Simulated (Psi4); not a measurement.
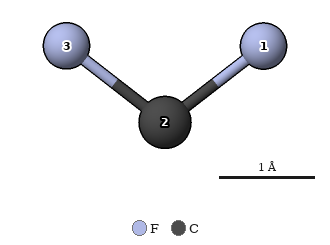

Fig. 1: The structure as given in the input (ball-and-stick view, seen on its broad side; atoms are numbered from 1 in the order of the input). Bond lengths as drawn: C–F 1.31 Å.

## Single-point calculation of CF₂

- system: CF₂
- method: CCSD(T)/cc-pVTZ, RHF (Psi4 1.11)

The geometry was optimised with TPSS/def2-SVP.

**The input (cf2.inp)**
```
memory 1600 mb

molecule {
  0 1
  F      0.327320     0.975892     0.288157
  C      0.397625    -0.331270     0.182155
  F     -0.698863    -0.666389    -0.458368
  units angstrom
  symmetry c1
}

set globals {
  basis       cc-pVTZ
  scf_type    pk
  freeze_core true
}

energy("ccsd(t)")
print_variables()
```

Command:
```bash
psi4 cf2.inp cf2.out -n 1
```

**The program's output**
```
Psi4 1.11 release

   => Loading Basis Set <=

    Name: CC-PVTZ
    Role: ORBITAL
    Keyword: BASIS

         ---------------------------------------------------------
                                   SCF
                              RHF Reference
                        1 Threads,   1525 MiB Core
         ---------------------------------------------------------

  ==> Geometry <==

    Molecular point group: c1
    Full point group: Cs

    Geometry (in Angstrom), charge = 0, multiplicity = 1:

       Center              X                  Y                   Z               Mass
    ------------   -----------------  -----------------  -----------------  -----------------
         F            0.475879231584     0.942192542449    -0.000000000000    18.998403162730
         C            0.486365335434    -0.371101694536     0.000000000000    12.000000000000
         F           -0.783083156841    -0.707792824942    -0.000000000000    18.998403162730

  Running in c1 symmetry.

  Rotational constants: A =      2.85258  B =      0.41199  C =      0.36000 [cm^-1]
  Rotational constants: A =  85518.17580  B =  12351.25419  C =  10792.50924 [MHz]
  Nuclear repulsion =   64.168639433968934

  Charge       = 0
  Multiplicity = 1
  Electrons    = 24
  Nalpha       = 12
  Nbeta        = 12

  ==> Algorithm <==

  SCF Algorithm Type is PK.
  DIIS enabled.
  MOM disabled.
  Fractional occupation disabled.
  Guess Type is SAD.
  Energy threshold   = 1.00e-08
  Density threshold  = 1.00e-08
  Integral threshold = 1.00e-12

  ==> Primary Basis <==

  Basis Set: CC-PVTZ
    Blend: CC-PVTZ
    Number of shells: 30
    Number of basis functions: 90
    Number of Cartesian functions: 105
    Spherical Harmonics?: true
    Max angular momentum: 3

  ==> Integral Setup <==

  Using in-core PK algorithm.
   Calculation information:
      Number of atoms:                   3
      Number of AO shells:              30
      Number of primitives:             78
      Number of atomic orbitals:       105
      Number of basis functions:        90

      Integral cutoff                 1.00e-12
      Number of threads:                 1

  Performing in-core PK
  Using 16773120 doubles for integral storage.
  We computed 108050 shell quartets total.
  Whereas there are 108345 unique shell quartets.

  ==> DiskJK: Disk-Based J/K Matrices <==

    J tasked:                  Yes
    K tasked:                  Yes
    wK tasked:                  No
    Memory [MiB]:             1144
    Schwarz Cutoff:          1E-12

  Minimum eigenvalue in the overlap matrix is 6.3992360924E-03.
  Reciprocal condition number of the overlap matrix is 1.5309736962E-03.
    Using symmetric orthogonalization.

  ==> Pre-Iterations <==

  SCF Guess: Superposition of Atomic Densities via on-the-fly atomic UHF (no occupation information).

   -------------------------
    Irrep   Nso     Nmo
   -------------------------
     A         90      90
   -------------------------
    Total      90      90
   -------------------------

  ==> Iterations <==

                        Total Energy        Delta E     RMS |[F,P]|

   @RHF iter SAD:  -236.03713301499931   -2.36037e+02   0.00000e+00
   @RHF iter   1:  -236.70825759520864   -6.71125e-01   3.93069e-03 ADIIS/DIIS
   @RHF iter   2:  -236.74102376244232   -3.27662e-02   2.21750e-03 ADIIS/DIIS
   @RHF iter   3:  -236.75228925014414   -1.12655e-02   3.81674e-04 ADIIS/DIIS
   @RHF iter   4:  -236.75284025817308   -5.51008e-04   9.79386e-05 DIIS
   @RHF iter   5:  -236.75291292743688   -7.26693e-05   2.79546e-05 DIIS
   @RHF iter   6:  -236.75292206214709   -9.13471e-06   6.97939e-06 DIIS
   @RHF iter   7:  -236.75292257202295   -5.09876e-07   1.04004e-06 DIIS
   @RHF iter   8:  -236.75292258222998   -1.02070e-08   2.16130e-07 DIIS
   @RHF iter   9:  -236.75292258257116   -3.41174e-10   4.81269e-08 DIIS
   @RHF iter  10:  -236.75292258259105   -1.98952e-11   7.80794e-09 DIIS
  Energy and wave function converged.

  ==> Post-Iterations <==

    Orbital Energies [Eh]
    ---------------------

    Doubly Occupied:

       1A    -26.375875     2A    -26.375846     3A    -11.462244
       4A     -1.741802     5A     -1.662557     6A     -0.959371
       7A     -0.819758     8A     -0.794322     9A     -0.773305
      10A     -0.696890    11A     -0.683216    12A     -0.481084

    Virtual:

      13A      0.083796    14A      0.269650    15A      0.299613
      16A      0.430726    17A      0.439680    18A      0.548220
      19A      0.548453    20A      0.775315    21A      0.823834
      22A      0.891464    23A      0.911831    24A      0.937443
      25A      0.996284    26A      1.049173    27A      1.083410
      28A      1.102884    29A      1.173908    30A      1.378359
      31A      1.718566    32A      1.793007    33A      2.096160
      34A      2.161501    35A      2.176307    36A      2.200134
      37A      2.216045    38A      2.345944    39A      2.414978
      40A      2.432188    41A      2.519788    42A      2.669243
      43A      2.730775    44A      2.762720    45A      2.820811
      46A      3.139281    47A      3.282002    48A      3.287052
      49A      3.304716    50A      3.367320    51A      3.578183
      52A      3.591148    53A      3.632313    54A      3.733604
      55A      3.734409    56A      3.834469    57A      3.963568
      58A      5.072432    59A      5.214667    60A      5.219988
      61A      5.276608    62A      5.299771    63A      6.428836
      64A      7.304332    65A      7.317209    66A      7.321834
      67A      7.322277    68A      7.322969    69A      7.359423
      70A      7.382205    71A      7.413136    72A      7.525763
      73A      7.656698    74A      7.745770    75A      7.747054
      76A      7.766947    77A      8.015930    78A      8.376515
      79A      8.828412    80A      8.860998    81A      8.886419
      82A      8.900015    83A      9.293113    84A      9.307242
      85A      9.335422    86A      9.471905    87A      9.601190
      88A     10.020921    89A     11.608065    90A     11.746472

    Final Occupation by Irrep:
              A
    DOCC [    12 ]
    NA   [    12 ]
    NB   [    12 ]

  @RHF Final Energy:  -236.75292258259105

   => Energetics <=

    Nuclear Repulsion Energy =             64.1686394339689343
    One-Electron Energy =                -456.1905838521599321
    Two-Electron Energy =                 155.2690218355999150
    Total Energy =                       -236.7529225825910544

Computation Completed

Properties will be evaluated at   0.000000,   0.000000,   0.000000 [a0]

Properties computed using the SCF density matrix

 Multipole Moments:

 ------------------------------------------------------------------------------------
     Multipole            Electronic (a.u.)      Nuclear  (a.u.)        Total (a.u.)
 ------------------------------------------------------------------------------------

 L = 1.  Multiply by 2.5417464519 to convert [e a0] to [Debye]
 Dipole X            :         -0.3693713            0.2898021           -0.0795692
 Dipole Y            :          0.2818437           -0.2211220            0.0607218
 Dipole Z            :          0.0000000            0.0000000            0.0000000
 Magnitude           :                                                    0.1000919

 ------------------------------------------------------------------------------------

	total time  =          2 seconds =       0.03 minutes
 MINTS: Wrapper to libmints.

   Calculation information:
      Number of threads:                 1
      Number of atoms:                   3
      Number of AO shells:              30
      Number of SO shells:              30
      Number of primitives:             78
      Number of atomic orbitals:       105
      Number of basis functions:        90

      Number of irreps:                  1
      Integral cutoff                 1.00e-12
      Number of functions per irrep: [  90 ]

 OEINTS: Overlap, kinetic, potential, dipole, and quadrupole integrals
         stored in file 35.

      Computing two-electron integrals...done
      Computed 4087673 non-zero two-electron integrals.
        Stored in file 33.

	Wfn Parameters:
	--------------------
	Wavefunction         = CCSD_T
	Number of irreps     = 1
	Number of MOs        = 90
	Number of active MOs = 87
	AO-Basis             = NONE
	Semicanonical        = false
	Reference            = RHF
	Print Level          = 1

	IRREP	# MOs	# FZDC	# DOCC	# SOCC	# VIRT	# FZVR
	-----	-----	------	------	------	------	------
	 A	   90	    3	    9	    0	    78	    0
	Transforming integrals...
	IWL integrals will be deleted.
	(OO|OO)...
	Presorting SO-basis two-electron integrals.
	Sorting File: SO Ints (nn|nn) nbuckets = 1
	Constructing frozen core operators
	Starting first half-transformation.
	Sorting half-transformed integrals.
	First half integral transformation complete.
	Starting second half-transformation.
	Two-electron integral transformation complete.
	(OO|OV)...
	Starting second half-transformation.
	Two-electron integral transformation complete.
	(OO|VV)...
	Starting second half-transformation.
	Two-electron integral transformation complete.
	(OV|OO)...
	Starting first half-transformation.
	Sorting half-transformed integrals.
	First half integral transformation complete.
	Starting second half-transformation.
	Two-electron integral transformation complete.
	(OV|OV)...
	Starting second half-transformation.
	Two-electron integral transformation complete.
	(OV|VV)...
	Starting second half-transformation.
	Two-electron integral transformation complete.
	(VV|OO)...
	Starting first half-transformation.
	Sorting half-transformed integrals.
	First half integral transformation complete.
	Starting second half-transformation.
	Two-electron integral transformation complete.
	(VV|OV)...
	Starting second half-transformation.
	Two-electron integral transformation complete.
	(VV|VV)...
	Starting second half-transformation.
	Two-electron integral transformation complete.
	Frozen core energy     =   -212.42944693251846

	Size of irrep 0 of <ab|cd> integrals:     37.015 (MW) /    296.120 (MB)
	Total:                                    37.015 (MW) /    296.120 (MB)

	Size of irrep 0 of <ia|bc> integrals:      4.271 (MW) /     34.168 (MB)
	Total:                                     4.271 (MW) /     34.168 (MB)

	Size of irrep 0 of tijab amplitudes:       0.493 (MW) /      3.942 (MB)
	Total:                                     0.493 (MW) /      3.942 (MB)

	Nuclear Rep. energy          =     64.16863943396893
	SCF energy                   =   -236.75292258259105
	One-electron energy          =   -159.75962071999257
	Two-electron energy          =     71.26750563594938
	Reference energy             =   -236.75292258259270

	total time  =          4 seconds =       0.07 minutes
            **************************
            *                        *
            *        CCENERGY        *
            *                        *
            **************************

    Nuclear Rep. energy (wfn)     =   64.168639433968934
    SCF energy          (wfn)     = -236.752922582591054
    Reference energy    (file100) = -236.752922582592703

    Input parameters:
    -----------------
    Wave function   =     CCSD_T
    Reference wfn   =     RHF
    Brueckner       =     No
    Memory (Mbytes) =     1600.0
    Maxiter         =     50
    R_Convergence   =     1.0e-07
    E_Convergence   =     1.0e-06
    Restart         =     Yes
    DIIS            =     Yes
    AO Basis        =     NONE
    ABCD            =     NEW
    Cache Level     =     2
    Cache Type      =     LOW
    Print Level     =     1
    Num. of threads =     1
    # Amps to Print =     10
    Print MP2 Amps? =     No
    Analyze T2 Amps =     No
    Print Pair Ener =     No
    Local CC        =     No
    SCS-MP2         =     False
    SCSN-MP2        =     False
    SCS-CCSD        =     False

MP2 correlation energy -0.6355107334552645
                Solving CC Amplitude Equations
                ------------------------------
  Iter             Energy              RMS        T1Diag      D1Diag    New D1Diag    D2Diag
  ----     ---------------------    ---------   ----------  ----------  ----------   --------
     0        -0.635510733455265    0.000e+00    0.000000    0.000000    0.000000    0.131179
     1        -0.623017603911320    7.675e-02    0.013927    0.046821    0.046821    0.154524
     2        -0.638684234552893    3.072e-02    0.013044    0.043730    0.043730    0.166213
     3        -0.643768200611623    1.515e-02    0.016434    0.056456    0.056456    0.178136
     4        -0.642892209369561    3.785e-03    0.017048    0.058698    0.058698    0.180314
     5        -0.642917547444299    1.518e-03    0.017360    0.059982    0.059982    0.181199
     6        -0.642943215122456    3.498e-04    0.017410    0.060164    0.060164    0.181271
     7        -0.642929218862723    1.023e-04    0.017414    0.060175    0.060175    0.181252
     8        -0.642931036874477    2.465e-05    0.017416    0.060179    0.060179    0.181252
     9        -0.642931702965875    7.255e-06    0.017416    0.060181    0.060181    0.181251
    10        -0.642931366158530    2.396e-06    0.017417    0.060181    0.060181    0.181250
    11        -0.642931563978392    9.664e-07    0.017417    0.060181    0.060181    0.181250
    12        -0.642931511447992    3.179e-07    0.017417    0.060181    0.060181    0.181250
    13        -0.642931525030441    1.084e-07    0.017417    0.060181    0.060181    0.181250
    14        -0.642931527170604    3.581e-08    0.017417    0.060181    0.060181    0.181250

    Iterations converged.

    Largest TIA Amplitudes:
              5   0        -0.0575827411
              8   2        -0.0196504200
              7   1         0.0158952570
              5   3         0.0155368910
              2   5         0.0138183097
              8   5         0.0126751916
              3   6         0.0115779889
              3   1        -0.0105690963
              4   2        -0.0080101090
              4  10         0.0078937080

    Largest TIjAb Amplitudes:
      8   8   0   0        -0.0910631749
      8   8   4   4        -0.0362244162
      8   8   6   6        -0.0330343143
      5   5   0   0        -0.0329677060
      8   8   1   1        -0.0314987247
      8   8   1   6         0.0309729613
      8   8   6   1         0.0309729613
      6   6   0   0        -0.0309247030
      2   8   0   0        -0.0284135020
      8   2   0   0        -0.0284135020

    SCF energy       (wfn)                    = -236.752922582591054
    Reference energy (file100)                = -236.752922582592703

    Opposite-spin MP2 correlation energy      =   -0.470128218699428
    Same-spin MP2 correlation energy          =   -0.165382514755837
    Singles MP2 correlation energy            =   -0.000000000000000
    MP2 correlation energy                    =   -0.635510733455265
      * MP2 total energy                      = -237.388433316047980

    Opposite-spin CCSD correlation energy     =   -0.494675502475217
    Same-spin CCSD correlation energy         =   -0.148256024695387
    Singles CCSD correlation energy           =    0.000000000000000
    CCSD correlation energy                   =   -0.642931527170604
      * CCSD total energy                     = -237.395854109763320

            **************************
            *                        *
            *        CCTRIPLES       *
            *                        *
            **************************

    Wave function   =    CCSD_T
    Reference wfn   =      RHF

    Nuclear Rep. energy (wfn)                =   64.168639433968934
    SCF energy          (wfn)                = -236.752922582591054
    Reference energy    (file100)            = -236.752922582592703
    CCSD energy         (file100)            =   -0.642931527170604
    Total CCSD energy   (file100)            = -237.395854109763320

    Number of ijk index combinations:              165
    Approx. words needed per explicit thread:         1898208
    Number of threads for explicit ijk threading:    1

    MKL num_threads set to 1 for explicit threading.

    (T) energy                                =   -0.023076096318470
      * CCSD(T) total energy                  = -237.418930206081768

  Variable Map:
  ----------------------------------------------------------------------------
  "(T) CORRECTION ENERGY"                 =>      -0.023076096318
  "CC D1 DIAGNOSTIC"                      =>       0.060181399347
  "CC D2 DIAGNOSTIC"                      =>       0.181249545596
  "CC NEW D1 DIAGNOSTIC"                  =>       0.060181399347
  "CC T1 DIAGNOSTIC"                      =>       0.017416705980
  "CCSD CORRELATION ENERGY"               =>      -0.642931527171
  "CCSD DOUBLES ENERGY"                   =>      -0.642931527171
  "CCSD ITERATIONS"                       =>      14.000000000000
  "CCSD OPPOSITE-SPIN CORRELATION ENERGY" =>      -0.494675502475
  "CCSD SAME-SPIN CORRELATION ENERGY"     =>      -0.148256024695
  "CCSD SINGLES ENERGY"                   =>       0.000000000000
  "CCSD TOTAL ENERGY"                     =>    -237.395854109763
  "CCSD(T) CORRELATION ENERGY"            =>      -0.666007623489
  "CCSD(T) TOTAL ENERGY"                  =>    -237.418930206082
  "CURRENT CORRELATION ENERGY"            =>      -0.666007623489
  "CURRENT ENERGY"                        =>    -237.418930206082
  "CURRENT REFERENCE ENERGY"              =>    -236.752922582591
  "DD SOLVATION ENERGY"                   =>       0.000000000000
  "HF KINETIC ENERGY"                     =>     236.468736126054
  "HF POTENTIAL ENERGY"                   =>    -473.221658708645
  "HF TOTAL ENERGY"                       =>    -236.752922582591
  "HF VIRIAL RATIO"                       =>       2.001201792935
  "MP2 CORRELATION ENERGY"                =>      -0.635510733455
  "MP2 DOUBLES ENERGY"                    =>      -0.635510733455
  "MP2 OPPOSITE-SPIN CORRELATION ENERGY"  =>      -0.470128218699
  "MP2 SAME-SPIN CORRELATION ENERGY"      =>      -0.165382514756
  "MP2 SINGLES ENERGY"                    =>      -0.000000000000
  "MP2 TOTAL ENERGY"                      =>    -237.388433316048
  "NUCLEAR REPULSION ENERGY"              =>      64.168639433969
  "ONE-ELECTRON ENERGY"                   =>    -456.190583852160
  "PCM POLARIZATION ENERGY"               =>       0.000000000000
  "PE ENERGY"                             =>       0.000000000000
  "SCF ITERATION ENERGY"                  =>    -236.752922582591
  "SCF ITERATIONS"                        =>      10.000000000000
  "SCF TOTAL ENERGY"                      =>    -236.752922582591
  "TWO-ELECTRON ENERGY"                   =>     155.269021835600

  Array Variable Map:
  ----------------------------------------------------------------------------
  "CURRENT DIPOLE"                        =>      -0.079569155248 ... 0.000000000000 1 by 3
  "SCF DIPOLE"                            =>      -0.079569155248 ... 0.000000000000 1 by 3
  "SCF TOTAL ENERGIES"                    =>    -236.037133014999 ... -236.752922582591 1 by 11

    Psi4 run time: 0:00:22.17
```

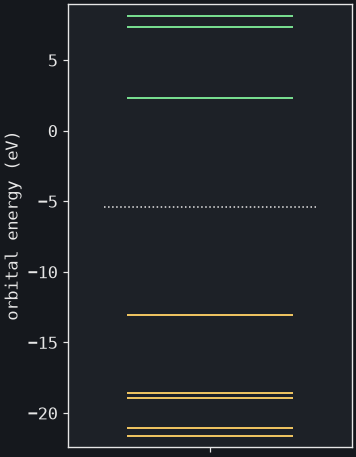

Fig. 2: Orbital energies near the frontier (SCF reference); the dotted line parts filled from empty levels, and levels within 0.02 eV of each other stand side by side. Highest filled −13.09 eV, lowest empty 2.28 eV, 15.37 eV apart.

**Results in brief**

| quantity | value |
| --- | --- |
| outcome | converged |
| total energy | −237.418930 hartree |
| SCF energy | −236.752923 hartree |
| MP2 energy | −237.388433 hartree |
| CCSD energy | −237.395854 hartree |
| correlation energy | −0.666008 hartree |
| (T) correction | −0.023076 hartree |
| basis functions | 90 |
| T1 diagnostic | 0.017 |
| HOMO of the SCF reference | −13.09 eV |
| LUMO of the SCF reference | 2.28 eV |
| hardware | 1 thread of Intel Xeon (Emerald Rapids), 12 GiB of memory available, shared host |
| wall time | 24 s |
| peak memory | 0.77 GiB |
